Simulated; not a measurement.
# Run report: Al$_{3}$O$_{2}$, single-point calculation

Al$_{3}$O$_{2}$ (R-3m, 5 atoms in the cell), computed with DFT PBE, scalar-relativistic, plane waves, PAW, spin-polarised.

The structure was made by swapping elements on the sites of another compound; it need not be a known phase. It belongs to a series of runs on one base structure; here: anti-tetradymite type (R-3m, No. 166). Figures and captions count atoms from 1; the log counts them from 0 in places.

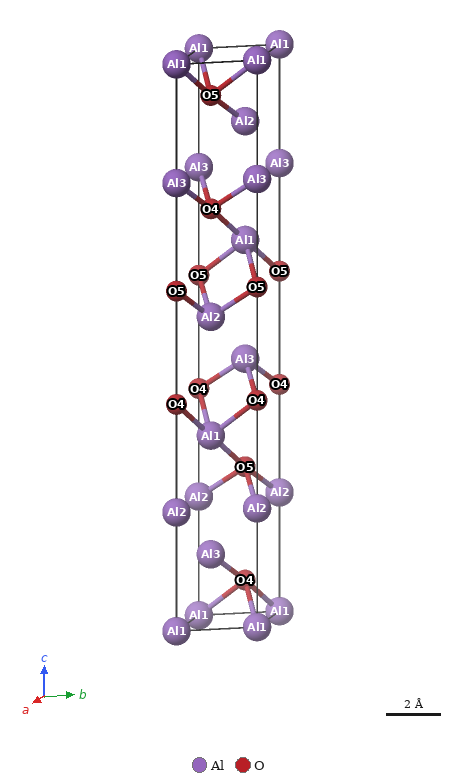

The structure as given in the input (ball-and-stick view of the cell 3 times as large as that of the calculation, set on its symmetry axes, seen slightly off an axis; atoms are numbered from 1 in the order of the input). Near neighbours in the crystal (not all of them lie inside the picture): Al has 6 O at 2.31 Å; Al has 3 O at 2.19 Å; O has 6 Al at 2.19 to 2.31 Å.

Input file:
```yaml
crystal:
  lattice:
    - [1.5607767917, 0.9011149008, 7.2349921422]
    - [-1.5607767917, 0.9011149008, 7.2349921422]
    - [0.0, -1.8022298016, 7.2349921422]
  atoms:
    - { symbol: Al, position: [0.0, 0.0, 0.0] }
    - { symbol: Al, position: [0.2095, 0.2095, 0.2095] }
    - { symbol: Al, position: [0.7905, 0.7905, 0.7905] }
    - { symbol: O, position: [0.4, 0.4, 0.4], spin: 1.0 }
    - { symbol: O, position: [0.6, 0.6, 0.6], spin: 1.0 }
basis:
  ecutwfc: 420
kpoints:
  mp_grid: { grid: [6, 6, 6] }
hamiltonian:
  xc: pbe
scf:
  occupations: { method: gaussian, width: 0.1 }
  lower_state_search: "off"
output:
  forces: true
  stress: true
  eigenvalues: true
  populations: true
magnetization:
  spin_polarized: true
```

Machine: 1 thread of Intel Xeon (Granite Rapids), 192 GiB of memory available, shared host.

Launched with:
```bash
dft run input.yaml --threads 1 --pin off --max-ram 2560MiB --backend cpu --events-out ev --progress --plain --runs-dir out
```

Output:
```
basis.fft_grid_basis auto: the FFT boxes are laid along the combinations [[1, 0, -1], [0, 1, -1], [0, 0, 1]] of the cell's own vectors, 3.122, 3.122 and 7.456 Å long. The dense box has 24×24×50 points. Along the cell's own vectors, as sized, it would have 50×50×50, 4.34 times as many. Of the 12 symmetry operations that the crystal satisfies within crystal.symmetry.tolerance (time reversal apart; of a slab, those that keep its plane) the dense box along the cell's own vectors carries 12, and the one as laid loses 8 of those. basis.fft_grid_basis: typed keeps the cell's own vectors: state it where this run's energies or levels are differenced outside the engine with another run's, or held beside a run that keeps those vectors.
Engine: dft, x86_64-unknown-linux-gnu
Pseudopotentials: kind: paw
Pseudopotential: Al, paw, valence charge 3, recommended cutoff 420 eV (normal), Al.paw
Pseudopotential: O, paw, valence charge 6, recommended cutoff 420 eV (normal), O.paw
Functional definition: PBE
  parameter kappa = 0.804
  parameter beta = 0.06672455060314922
  exchange = pbe_x(kappa = kappa, mu = beta*pi^2/3)
  correlation = pbe_c(beta = beta)
Crystal: 5 atoms, lattice volume = 61.053 Å³
Basis set: ecut = 420 eV, 1189 PW (Γ), FFT grids on a1−a3, a2−a3, a3, exchange–correlation on 48×48×100 points (8 copies of the dense FFT grid, shifted against one another)
Bands: 17, of which v1, the nominal top of the filled ones, is band 11 counted from 1 (10 counted from 0)
Symmetry: 12 space group operations
Space group: R-3m (ITA 166), of the structure as read, at distance tolerance 3.9e-5 Å
Magnetic group: BNS 166.97 (UNI 1327), of the structure as read, at distance tolerance 3.9e-5 Å
k-points: 32 of 216
Non-local potential: Al, projectors of the file, l = 0: 2, l = 1: 2, l = 2: 1
Non-local potential: O, projectors of the file, l = 0: 2, l = 1: 2, l = 2: 1
PAW form: soft (Blöchl's): semilocal exchange-correlation on the pseudo side does not see the compensation charge
PAW one-centre angular grid: Al, 110 points (default); XC on 64 Gauss nodes
PAW one-centre angular grid: O, 110 points (default); XC on 64 Gauss nodes
Initial density: superposition of atomic densities (chi_scale 0.1, normalization cell, long waves kept (reshape's long-wave potential 0.86 eV rms))
Starting moments: Σ|m| = 2 μB on 2 of 5 sites
Initial wavefunctions: pseudopotential atomic-orbital guess
Functional: x = pbe(κ = 0.804, μ = 0.2195149727645171), c = pbe(β = 0.06672455060314922)
SCF iter   1: F=—  HF=-2750.448270 eV  |F-HF|=—  |Δ(HF+E_count)|=         —  Δρ=6.65e-2 (↑6.65e-2 ↓4.78e-2)  dr2=2.30e1  dr2_m=1.11e0  M=0.110 μB ∫|m|=0.524 μB  β_m=0.30  ethr=3.10e-3  ⟨swp⟩=6.3  Hψ=6441  notcnv=0
preconditioner: auto → none  [metal: Δε(μ)=0.087 eV  Ē_g=12.195 eV  σ=0.100 eV  W_gap=0.42  n_scr=4 (ndim 8)  ℏωp=21.8 eV  f_vac=0.000  D(μ)=0.54/eV (n_scr^D=2)  sad-step TF]
SCF iter   2: F=—  HF=-2749.125489 eV  |F-HF|=—  |Δ(HF+E_count)|=    1.32e0  Δρ=4.62e-2 (↑4.62e-2 ↓4.05e-2)  dr2=1.48e1  dr2_m=6.19e-1  M=0.152 μB ∫|m|=0.377 μB  β_m=0.30  ethr=3.10e-3  ⟨swp⟩=2.0  Hψ=1919  notcnv=0  defer=106
SCF iter   3: F=—  HF=-2747.745128 eV  |F-HF|=—  |Δ(HF+E_count)|=    1.38e0  Δρ=3.24e-2 (↑2.53e-2 ↓3.24e-2)  dr2=2.99e0  dr2_m=3.46e-1  M=0.174 μB ∫|m|=0.318 μB  β_m=0.30  ethr=3.10e-3  ⟨swp⟩=4.5  Hψ=3354  notcnv=0  defer=103
SCF iter   4: F=—  HF=-2747.317060 eV  |F-HF|=—  |Δ(HF+E_count)|=   4.28e-1  Δρ=2.02e-2 (↑1.84e-2 ↓2.02e-2)  dr2=2.45e-2  dr2_m=2.02e-1  M=0.181 μB ∫|m|=0.270 μB  β_m=0.30  ethr=3.10e-3  ⟨swp⟩=2.8  Hψ=2097  notcnv=0  defer=92
SCF iter   5: F=—  HF=-2747.349472 eV  |F-HF|=—  |Δ(HF+E_count)|=   3.24e-2  Δρ=1.55e-2 (↑1.55e-2 ↓1.46e-2)  dr2=2.75e-2  dr2_m=1.25e-1  M=0.141 μB ∫|m|=0.216 μB  β_m=0.30  ethr=1.17e-4  ⟨swp⟩=2.6  Hψ=2069  notcnv=0  defer=85
SCF iter   6: F=—  HF=-2747.371720 eV  |F-HF|=—  |Δ(HF+E_count)|=   2.22e-2  Δρ=1.21e-2 (↑1.11e-2 ↓1.21e-2)  dr2=1.72e-2  dr2_m=7.47e-2  M=0.122 μB ∫|m|=0.183 μB  β_m=0.30  ethr=1.17e-4  ⟨swp⟩=2.2  Hψ=1540  notcnv=0  defer=84
SCF iter   7: F=—  HF=-2747.383080 eV  |F-HF|=—  |Δ(HF+E_count)|=   1.14e-2  Δρ=9.16e-3 (↑9.00e-3 ↓9.16e-3)  dr2=4.20e-4  dr2_m=4.61e-2  M=0.100 μB ∫|m|=0.150 μB  β_m=0.30  ethr=8.17e-5  ⟨swp⟩=1.6  Hψ=1339  notcnv=0  defer=84
SCF iter   8: F=—  HF=-2747.391572 eV  |F-HF|=—  |Δ(HF+E_count)|=   8.49e-3  Δρ=7.14e-3 (↑7.14e-3 ↓7.12e-3)  dr2=1.05e-5  dr2_m=2.84e-2  M=0.084 μB ∫|m|=0.125 μB  β_m=0.30  ethr=2.00e-6  ⟨swp⟩=2.0  Hψ=1819  notcnv=0  defer=84
Mixer restart at iter 8: flushing history
spin-set hold released at iteration 8 (site moments contracting): the magnetisation degrees of freedom join the quasi-Newton model from the next iteration; the mixer history was flushed
SCF iter   9: F=—  HF=-2747.396764 eV  |F-HF|=—  |Δ(HF+E_count)|=   5.19e-3  Δρ=5.61e-3 (↑5.61e-3 ↓5.60e-3)  dr2=4.89e-6  dr2_m=1.76e-2  M=0.071 μB ∫|m|=0.104 μB  β_m=0.59  ethr=5.02e-8  ⟨swp⟩=3.1  Hψ=2158  notcnv=0  defer=84
SCF iter  10: F=—  HF=-2747.405100 eV  |F-HF|=—  |Δ(HF+E_count)|=   8.34e-3  Δρ=7.97e-4 (↑7.97e-4 ↓5.95e-4)  dr2=2.20e-4  dr2_m=2.68e-4  M=0.024 μB ∫|m|=0.029 μB  β_m=0.67  ethr=2.33e-8  ⟨swp⟩=3.9  Hψ=2757  notcnv=0  defer=84
SCF iter  11: F=—  HF=-2747.405495 eV  |F-HF|=—  |Δ(HF+E_count)|=   3.94e-4  Δρ=4.66e-4 (↑2.87e-4 ↓4.66e-4)  dr2=1.58e-3  dr2_m=1.90e-5  M=0.015 μB ∫|m|=0.016 μB  β_m=0.45  ethr=2.33e-8  ⟨swp⟩=3.1  Hψ=2223  notcnv=0  defer=84  recentre
SCF iter  12: F=—  HF=-2747.405262 eV  |F-HF|=—  |Δ(HF+E_count)|=   2.33e-4  Δρ=2.27e-4 (↑2.27e-4 ↓1.97e-4)  dr2=1.53e-5  dr2_m=2.48e-5  M=0.015 μB ∫|m|=0.016 μB  β_m=0.73  ethr=2.33e-8  ⟨swp⟩=3.0  Hψ=2097  notcnv=0  defer=84
SCF iter  13: F=—  HF=-2747.405363 eV  |F-HF|=—  |Δ(HF+E_count)|=   1.01e-4  Δρ=8.33e-5 (↑8.33e-5 ↓7.03e-5)  dr2=6.72e-6  dr2_m=1.65e-6  M=0.006 μB ∫|m|=0.006 μB  β_m=0.65  ethr=2.33e-8  ⟨swp⟩=2.1  Hψ=1704  notcnv=0  defer=84
SCF iter  14: F=—  HF=-2747.405366 eV  |F-HF|=—  |Δ(HF+E_count)|=   3.33e-6  Δρ=4.47e-5 (↑4.47e-5 ↓3.95e-5)  dr2=8.96e-7  dr2_m=8.01e-7  M=0.004 μB ∫|m|=0.004 μB  β_m=0.78  ethr=2.33e-8  ⟨swp⟩=2.0  Hψ=1630  notcnv=0  defer=83
SCF iter  15: F=—  HF=-2747.405370 eV  |F-HF|=—  |Δ(HF+E_count)|=   3.48e-6  Δρ=1.43e-5 (↑1.43e-5 ↓1.33e-5)  dr2=4.26e-8  dr2_m=1.02e-7  M=0.001 μB ∫|m|=0.001 μB  β_m=0.89  ethr=4.76e-10  ⟨swp⟩=7.8  Hψ=6304  notcnv=0
iter 16 did not close the SCF: its close was put off for a magnetic moment that had not settled (scf_convergence_deferred on its scf_iter line)
SCF iter  16: F=-2747.405370 eV  HF=-2747.405370 eV  |F-HF|=4.74e-9  |Δ(HF+E_count)|=   5.38e-7  Δρ=3.21e-6 (↑3.21e-6 ↓3.03e-6)  dr2=1.64e-8  dr2_m=2.73e-9  M=0.000 μB ∫|m|=0.000 μB  β_m=0.75  ethr=2.03e-10  ⟨swp⟩=5.1  Hψ=4496  notcnv=0
iter 17 did not close the SCF: its close was put off for a magnetic moment that had not settled (scf_convergence_deferred on its scf_iter line)
SCF iter  17: F=-2747.405370 eV  HF=-2747.405370 eV  |F-HF|=5.30e-10  |Δ(HF+E_count)|=   7.55e-9  Δρ=5.91e-7 (↑5.91e-7 ↓4.56e-7)  dr2=4.87e-11  dr2_m=1.44e-10  M=0.000 μB ∫|m|=0.000 μB  β_m=0.87  ethr=7.79e-11  ⟨swp⟩=1.6  Hψ=2958  notcnv=0
SCF iter  18: F=-2747.405370 eV  HF=-2747.405370 eV  |F-HF|=1.36e-11  |Δ(HF+E_count)|=  8.03e-10  Δρ=8.58e-8 (↑8.58e-8 ↓8.28e-8)  dr2=9.04e-13  dr2_m=3.65e-12  M=0.000 μB ∫|m|=0.000 μB  ethr=1.00e-12  ⟨swp⟩=1.0  Hψ=3026  notcnv=0
WARN: the starting moments were not kept: the SCF closed with an absolute magnetisation of 4.3e-6 μB, where they sum to 2 μB in size (2 sites). That is at most 0.1 of that sum. Measured as dr2_m measures the in/out step, that magnetisation stands 1.1e-12 eV from none, at or under the dr2_threshold of 1.0e-7 eV: it is no larger than a step whose dr2_m would equal this threshold. The system may hold no moment; this SCF shows only that its start led to no more than that. To try another start: raise the starting moments (crystal.atoms[].spin, magnetization.per_species, magnetization.initial_magnetization, or on a non-collinear deck that types none of these the spinor_matrix: blocks that start its atoms; where the total moment is fixed, keep their sum and leave initial_magnetization as it is; typed ones take the place of any that the run laid by itself, positive ones on a crystal's lanthanoids without a Hubbard term where scf.initial_density.shell_occupations: [] is typed) or, if the notice of its spin-set hold's release reads "site moments contracting" or "site moments show no strong build", lengthen the hold (scf.mixing.spin_hold: { on: { confirm: 4 } }). Each may lead to a state that holds a moment. A second SCF, from the converged charge density, with the starting moments and any scf.initial_density.shell_occupations laid on it anew, would have followed, and was not run: the deck does not ask for one (magnetization.retry_lost_moments is false, the default). To let it run, set magnetization.retry_lost_moments: true and run the deck again, where that key's refused combinations let it; where memory then withholds it, that run's warning says so.
SCF 1 converged in 18 iterations: F = -2747.405370 eV  dr2 = 9.04e-13
  greatest PAW one-centre occupation: 0.881 electrons in one spin orbital (limit 2), on the O atom at site 4 (counted from 0), in its partial waves of l = 0
```

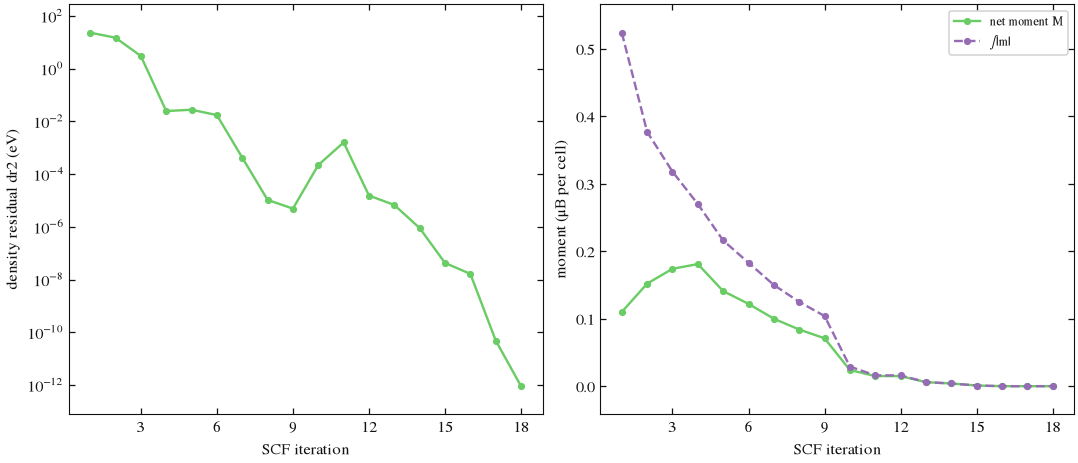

Convergence of the self-consistent field: density residual dr2 and magnetic moment against the SCF iteration. The residual falls unevenly and jumps up by a factor of two or more 2 times on the way down. The net moment goes from 0.1 to 0.0 μB per cell, and ∫|m| falls to zero.

```
SCF converged after 18 iterations
Magnetization: 0.0000 μB (10.5000 up, 10.5000 down)
Absolute magnetization: 0.0000 μB (∫|ρ↑−ρ↓|, with the PAW one-centre terms)
Spin contamination: 0.0000 ħ² per cell (⟨S²⟩ above its minimum at these occupations)
Per-site moments (μB) at R_I (Å): [(5.33533569502054e-7, 0.9533870686411615), (1.6610917957222498e-7, 0.902575993692079), (1.6610917954731077e-7, 0.9025759936920795), (-1.6352811392884844e-7, 0.9025759936920795), (-1.6352811390810973e-7, 0.902575993692079)]
Free energy (F): -2747.405370 eV
Harris-Foulkes:  -2747.405370 eV  (|F-HF|=1.36e-11)
Internal energy: -2747.394962 eV  (E = F + TS)
E sigma→0 (E₀):  -2747.400166 eV
Entropy (-TS):   -0.010408 eV (-2.082 meV/atom)
Fermi energy:    9.706845 eV
--- Per-component energies (eV) ---
  E_band       = 18.431544
  E_kinetic    = 418.181330
  E_local      = -822.328827  (includes V_loc(G=0)·N_el)
  E_nonlocal   = 125.519696
  E_hartree    = 326.781758
  E_xc         = -267.649369
  E_vxc        = -276.472731  (∫ρ·V_xc dr)
  E_paw        = -1715.884903  (= ΣΔE_a)
  E_vpaw       = -80.036077  (= ΣTr[D̂ρ^β])
  E_aug_tail   = 0.004637  (compensation charges beyond the density's cutoff)
  E_ewald      = -812.019285
  E_smearing   = -0.010408  (= −TS)
  E_closure    = 0.000000  (closes the sum)
  Σ components = -2747.405370   (vs F -2747.405370, Δ=0.00e0)
--- Forces (eV/Å), atoms counted from 1 ---
  atom   1  Al     0.00000000     0.00000000     0.00000000
  atom   2  Al     0.00000000     0.00000000     1.11535610
  atom   3  Al     0.00000000    -0.00000000    -1.11535610
  atom   4  O      0.00000000    -0.00000000     0.74698269
  atom   5  O      0.00000000     0.00000000    -0.74698269
  max |Σ_I F_I| component: 8.88e-16 eV/Å
--- Stress (GPa, compression-positive) ---
       -6.323155      -0.000000      -0.000000
       -0.000000      -6.323155       0.000000
       -0.000000       0.000000       8.159969
  P = ⅓ Tr σ = -1.4954 GPa (-14.954 kbar)
--- Band table (eV; the first three rows and the last of 64) ---
  k-point 0 ↑: bands = ["-11.7104", "-11.3530", "-1.0989", "2.1368", "2.5426", "4.4012", "4.4012", "4.5038", "4.5038", "8.1348", "8.2294", "13.3859", "13.4006", "16.2013", "16.2013", "17.0268", "17.0268"]
  k-point 1 ↑: bands = ["-11.5208", "-11.2073", "-0.6112", "1.7142", "2.5596", "3.4282", "4.1752", "4.2685", "4.3367", "8.6113", "9.3979", "12.6609", "13.6713", "13.7617", "14.8122", "15.0614", "16.7775"]
  k-point 2 ↑: bands = ["-11.0972", "-10.9018", "0.5337", "0.8066", "1.4912", "3.2402", "3.7830", "4.0064", "4.6901", "8.0285", "9.7582", "11.1669", "12.6152", "12.9794", "13.8069", "13.8941", "16.1769"]
  k-point 31 ↓: bands = ["-11.6751", "-11.3941", "-0.4815", "0.2898", "4.3852", "4.3852", "4.5199", "4.5199", "4.8857", "5.8226", "9.7751", "11.8541", "15.5902", "15.9794", "15.9794", "18.1796", "18.1796"]
--- Löwdin populations: 5 sites ---
  site symbol       q [e]    m [muB]
     0     Al      2.2804     0.0000
     1     Al      2.5505     0.0000
     2     Al      2.5505     0.0000
     3      O      6.7145    -0.0000
     4      O      6.7145    -0.0000
  spilling = 0.009031 (of n_electrons = 21.000000)
```

File populations.tsv:
```
# site	symbol	l	j	q_up	q_dn
# orbitals = lowdin
# n_electrons = 21.000000
# spilling = 0.009031
0	Al	0_3S	-	0.505481	0.505480
0	Al	1_3P	-	0.634723	0.634723
1	Al	0_3S	-	0.387210	0.387210
1	Al	1_3P	-	0.888024	0.888024
2	Al	0_3S	-	0.387210	0.387210
2	Al	1_3P	-	0.888024	0.888024
3	O	0_2S	-	0.909610	0.909610
3	O	1_2P	-	2.447640	2.447640
4	O	0_2S	-	0.909610	0.909610
4	O	1_2P	-	2.447640	2.447640
```

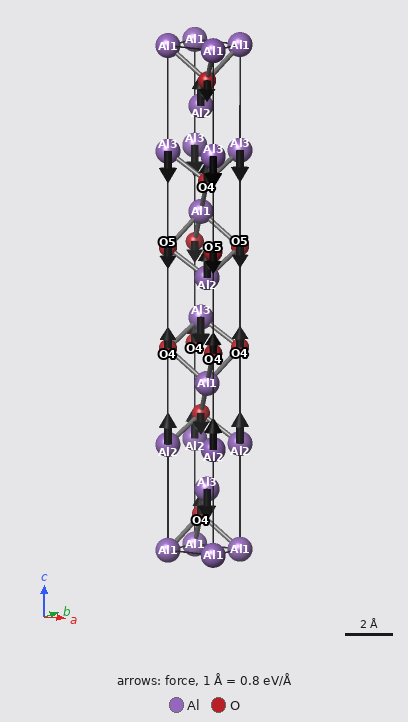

Forces on the atoms as black arrows (ball-and-stick view of the cell 3 times as large as that of the calculation, set on its symmetry axes, seen at an oblique angle; atoms are numbered from 1 in the order of the input). The largest act on Al2, Al3 (1.12 eV/Å); O4, O5 (0.75 eV/Å). The geometry is not a stationary point of this energy.

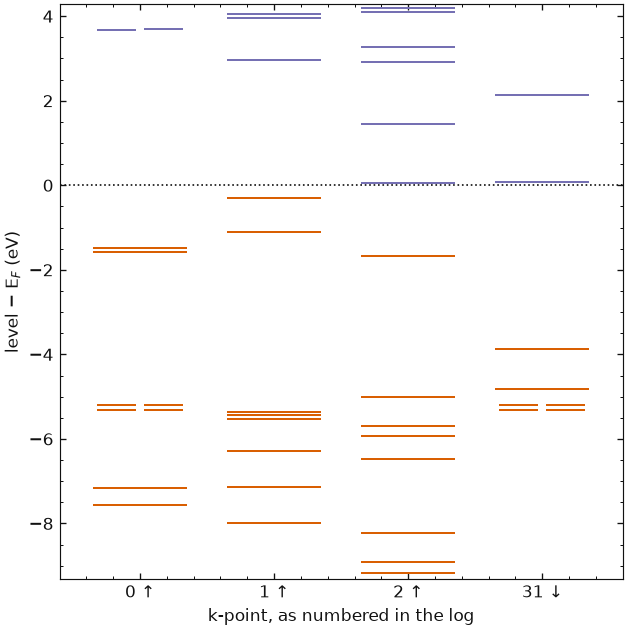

Kohn–Sham levels near the Fermi level (dotted) at the few k-points that the log prints; levels within 0.02 eV of each other stand side by side. The system is metallic on the full mesh.

Key numbers:

```csv
quantity,value
outcome,converged
space group (tolerance 0.01 Å),R-3m (166)
electrons treated,21
free energy,−2747.4054 eV
Fermi energy,9.707 eV
gap on the k-point mesh,none (metallic)
net moment of the cell,0.00 μB
integrated absolute moment,0.00 μB
pressure,−1.50 GPa
largest force (length of the vector),1.115 eV/Å
wall time,4.3 s
peak memory,0.4 GiB
```

Warnings of the run: some starting moments were not kept.
